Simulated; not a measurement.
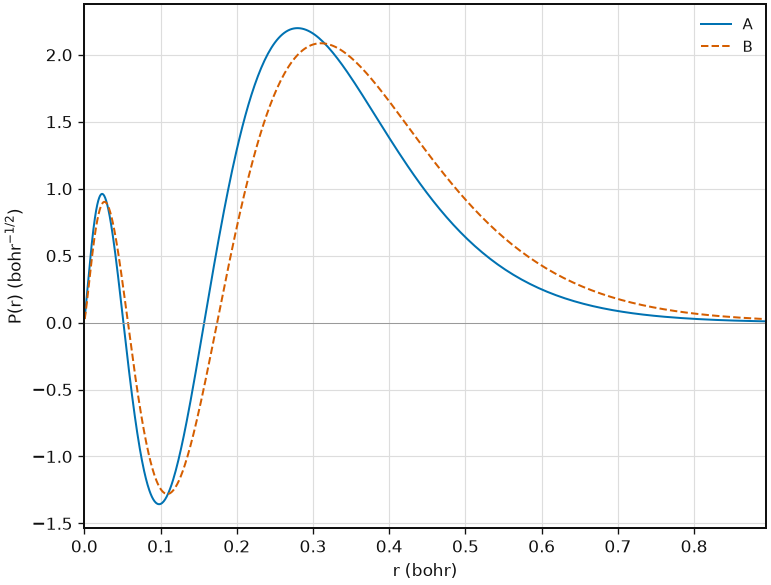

Two nuclei with the same 46 electrons, [Kr] 4d10, were computed: Pu⁴⁸⁺; Ra⁴²⁺. Level of theory: Dirac Kohn-Sham, LDA (Slater exchange, Perdew-Wang correlation), spin-unpolarised, spherical densities, finite nucleus. Computed with the in-house radial solver.

The plot shows P(r) = r R(r) of the 4p1/2 orbital in both runs (large components where relativistic).

Assign A and B.

A is Pu⁴⁸⁺ (⟨r⟩ = 0.287 bohr, eigenvalue −3363 eV); B is Ra⁴²⁺ (⟨r⟩ = 0.319 bohr, eigenvalue −2657 eV). The larger nuclear charge pulls the orbital in.

Two timed runs behind this took 0.06 s of wall time each, on one thread (processor not recorded).
